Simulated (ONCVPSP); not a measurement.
Input of ONCVPSP 4.0.1:

```
# ATOM AND REFERENCE CONFIGURATION
# atsym  z   nc   nv     iexc    psfile
  Pm 61.00    9    4  -116133      upf
#
#   n    l    f
    1    0    2.00
    2    0    2.00
    2    1    6.00
    3    0    2.00
    3    1    6.00
    3    2   10.00
    4    0    2.00
    4    1    6.00
    4    2   10.00
    4    3    5.00
    5    0    2.00
    5    1    6.00
    6    0    1.00
#
# PSEUDOPOTENTIAL AND OPTIMIZATION
# lmax
    3
#
#   l,   rc,      ep,       ncon, nbas, qcut
    0    2.15    0.00    4    8    5.20
    1    2.75    0.00    4    7    4.70
    2    2.10    0.43    4    7    5.00
    3    0.90    0.00    4    9   18.90
#
# LOCAL POTENTIAL
# lloc, lpopt,  rc(5),   dvloc0
    4    5    0.65    0.00
#
# VANDERBILT-KLEINMAN-BYLANDER PROJECTORs
# l, nproj, debl
    0    2    1.70
    1    1    2.40
    2    2    2.40
    3    1    0.40
#
# MODEL CORE CHARGE
# icmod, fcfact, rcfact
    3    3.00    1.25
#
# LOG DERIVATIVE ANALYSIS
# epsh1, epsh2, depsh
   -3.00    5.00    0.02
#
# OUTPUT GRID
# rlmax, drl
    6.00    0.01
#
# TEST CONFIGURATIONS
# ncnf
    4
# nvcnf
#   n    l    f
    4
    4    3    5.00
    5    0    2.00
    5    1    6.00
    6    0    2.00
#
    4
    4    3    5.00
    5    0    2.00
    5    1    6.00
    6    0    0.00
#
    4
    4    3    4.00
    5    0    2.00
    5    1    6.00
    6    0    0.00
#
    4
    4    3    6.00
    5    0    2.00
    5    1    6.00
    6    0    0.00
#
```

Command:
```bash
oncvpsp.x < Pm.dat > Pm.out
```

Functional and relativity: PBEsol, scalar-relativistic.

In the d channel the program set the typed energies aside and used 0.050, 2.450 Ha.

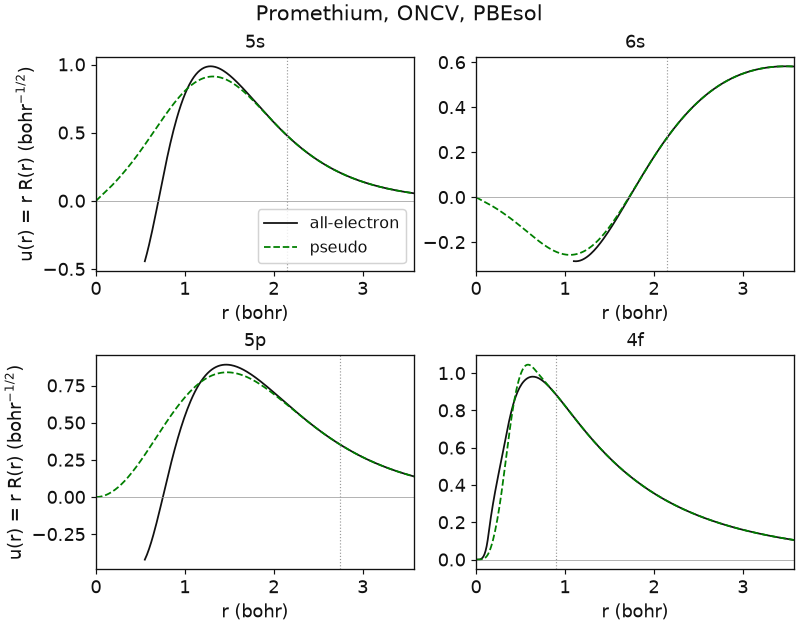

Pseudo-waves (dashed) against the all-electron radial functions (solid). Dotted lines mark the matching radii. The all-electron curves start outside the innermost oscillations, which aren't drawn.

Pseudo-waves: 5s has no node; 6s has a node at about 1.7 bohr; 5p has no node; 4f has no node. A node in 6s is expected, since a lower shell of the same l is also in the valence and the two must stay orthogonal.

- Cutoffs needed: 145 Ha and 161 Ha (the cutoffs at which the residual kinetic energy of the hardest occupied pseudo-wave falls to 1 and 0.1 mHa per electron)
- Ghost test: GHOST(-) flagged for s at -767.0 eV, p at -384.1 eV; GHOST(+) flagged for s at 45.6 eV, d at 0.62 eV
- Configuration tests: 1 of 4 tests not solved
- rms error of d²Exc/dni dnj: 8.68 mHa without and 5.22 mHa with the model core

Run time: the ONCVPSP run behind this took 5.3 s of wall time on one thread (processor not recorded).
